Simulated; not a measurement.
# Calculations on C2H3F2

## 1. Relaxation

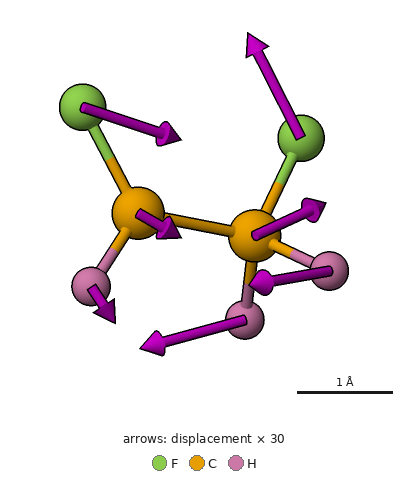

This is a relaxation of C₂H₃F₂ (charge +1). The starting structure is drawn; purple arrows show the displacements, magnified 30 times. The two geometries are superimposed by the best rigid fit.

The picture is a ball-and-stick view, seen at a tilt.

The run was meant to prepare an end point of a later path (torsion) calculation, from a guessed geometry; whether the relaxed structure still is that end point isn't judged here.

The calculation used RKS r2SCAN/def2-SVP.

Input file:
```yaml
crystal:
  periodic: [false, false, false]
  atoms:
    - { symbol: F, position_ang: [-1.38362, 0.50354, -1.0872] }
    - { symbol: C, position_ang: [-0.34281, 0.64923, -0.39252] }
    - { symbol: C, position_ang: [0.27115, -0.44418, 0.29396] }
    - { symbol: F, position_ang: [-0.32494, -1.62818, 0.15814] }
    - { symbol: H, position_ang: [0.05854, 1.66894, -0.35254] }
    - { symbol: H, position_ang: [1.3476, -0.53873, -0.00603] }
    - { symbol: H, position_ang: [0.37408, -0.21062, 1.38619] }
total_charge: 1
basis:
  gaussian: { orbitals: def2-SVP }
hamiltonian:
  xc: r2scan
relax:
  f_tol: 0.015
  max_steps: 40
```

Command:
```bash
dft run input.yaml --threads 1 --pin off --max-ram 2048MiB --backend cpu --events-out ev --progress --plain --runs-dir out
```

> What happened in the run?

The energy falls by 0.060 eV in 4 accepted moves (5 points after the start). Largest force component: 1.3 eV/Å at the start, 0.0056 eV/Å at the end. The line search rejected the trial step at point 4 of the run, counted from 0. The largest moves after the best rigid fit, 0.042 Å, are those of F4, H6 and H7. Largest moves by element: H 0.042 Å, F 0.042 Å, C 0.035 Å. Among the contacts that change: C2–C3 1.430 → 1.442 Å, F1–C2 1.260 → 1.249 Å, C2–H5 1.097 → 1.106 Å, C3–F4 1.333 → 1.327 Å. Among the angles between lasting bonds that change: F4–C3–H6 109.1° → 113.5°, C2–C3–H6 110.4° → 106.1°.

## 2. Relaxation

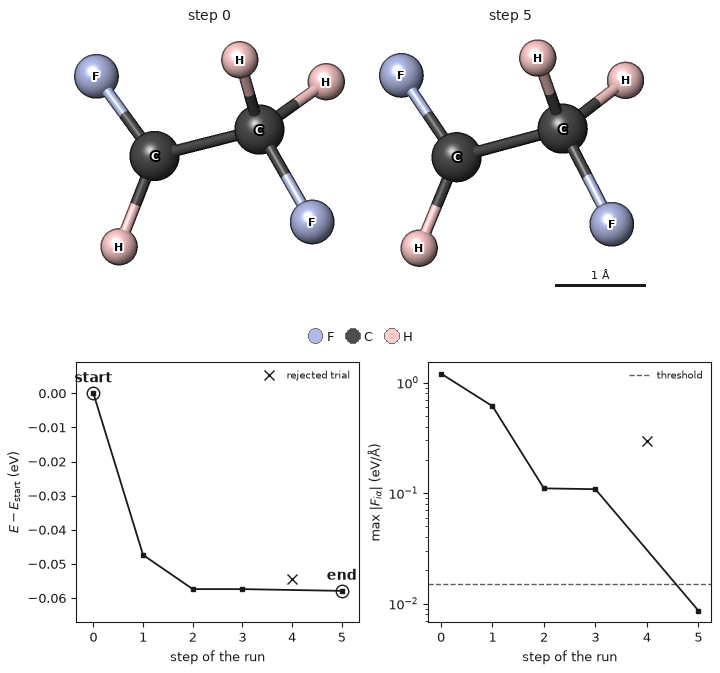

First and last geometry of a relaxation of C₂H₃F₂ (charge +1), with the history of the run. A ball-and-stick model, seen at a tilt.

The run was meant to prepare an end point of a later path (torsion) calculation, from a guessed geometry; whether the relaxed structure still is that end point isn't judged here.

Method: RKS r2SCAN/def2-SVP. Settings: no spin polarisation; force threshold 0.015 eV/Å; at most 40 steps.

Q: Did the run converge, and what did it change?

A: It converged. The largest move after the best rigid fit is that of an F atom, 0.053 Å. By element the largest moves are F 0.053 Å, H 0.040 Å, C 0.031 Å. Near-neighbour distances that change, for instance: C–C 1.430 → 1.449 Å, C–H 1.097 → 1.108 Å, C–F 1.260 → 1.253 Å. Among the angles between lasting bonds that change: F–C–H 109.1° → 112.8°, C–C–F 116.0° → 112.7°, C–C–H 110.3° → 107.5°. The energy falls by 0.058 eV in 4 accepted moves (5 points after the start). The largest force component goes from 1.2 to 0.0086 eV/Å. The line search rejected the trial step at point 4 of the run, counted from 0.

## 3. Path

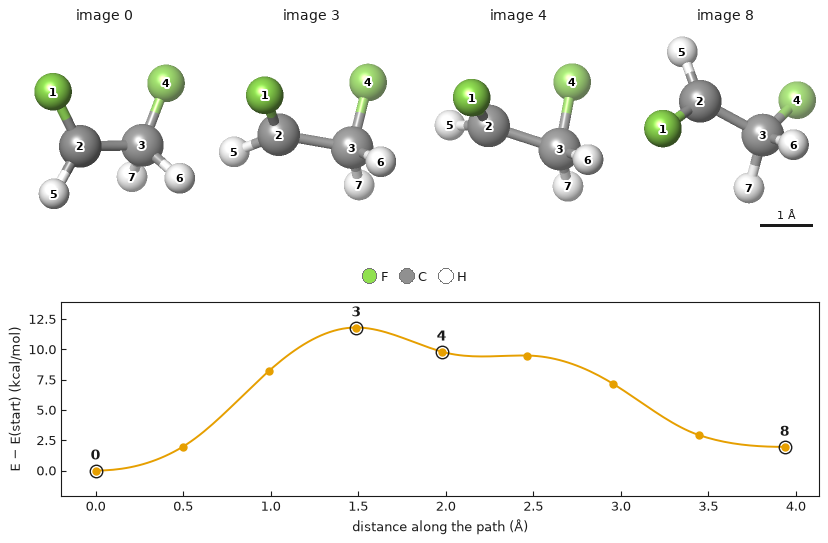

A search for the minimum-energy path of C₂H₃F₂ (charge +1) by the nudged elastic band. Images are numbered from 0 (start) to 8 (end). A ball-and-stick model, seen at a tilt.

The calculation used RKS r2SCAN/def2-SVP.

Input file:
```yaml
crystal:
  periodic: [false, false, false]
  atoms:
    - { symbol: F, position_ang: [-1.363184, 0.47517, -1.064972] }
    - { symbol: C, position_ang: [-0.330664, 0.639497, -0.381726] }
    - { symbol: C, position_ang: [0.271268, -0.478193, 0.302322] }
    - { symbol: F, position_ang: [-0.358592, -1.633442, 0.133782] }
    - { symbol: H, position_ang: [0.071495, 1.669312, -0.343216] }
    - { symbol: H, position_ang: [1.346253, -0.501549, -0.025978] }
    - { symbol: H, position_ang: [0.363424, -0.170795, 1.379788] }
total_charge: 1
basis:
  gaussian: { orbitals: def2-SVP }
hamiltonian:
  xc: r2scan
neb:
  order_check: false
  images: 7
  f_tol: 0.05
  max_iterations: 49
  initial_path: idpp
  final_atoms:
    - { symbol: F, position_ang: [0.05507864, 1.7468341, -0.37531658] }
    - { symbol: C, position_ang: [-0.40201788, 0.58113189, -0.41778289] }
    - { symbol: C, position_ang: [0.27773984, -0.47421429, 0.30537923] }
    - { symbol: F, position_ang: [-0.3193539, -1.65687187, 0.16848561] }
    - { symbol: H, position_ang: [-1.31968741, 0.43654395, -1.02234609] }
    - { symbol: H, position_ang: [1.34749577, -0.48390794, -0.03554299] }
    - { symbol: H, position_ang: [0.36074494, -0.14951583, 1.37712371] }
```

Launched with:
```bash
dft run input.yaml --threads 1 --pin off --max-ram 2048MiB --backend cpu --events-out ev --progress --plain --runs-dir out
```

**Describe the mechanism and the energy profile.**

The motion is a rotation about the C2–C3 bond by about 180°. No bond forms or breaks between the ends. Among the angles between lasting bonds that change up to the highest image: C2–C3–F4 114.6° → 97.2°, H6–C3–H7 102.0° → 111.8°. The energy climbs by 11.8 kcal/mol to image 3 and then falls by 9.9 kcal/mol, so the end point sits at +2.0 kcal/mol. The band converged in 9 iterations, with a climbing image at the top.

Wall times: r2SCAN/def2-SVP relaxation (2 runs, 7 atoms), 34 to 36 s each; r2SCAN/def2-SVP vibrational analysis, 2.2 min; r2SCAN/def2-SVP path search (7 atoms), 6 min. They ran on one thread of AMD EPYC (Zen 3). This isn't a like-for-like benchmark. The hosts were shared, so the times are rough. The program was a development build.
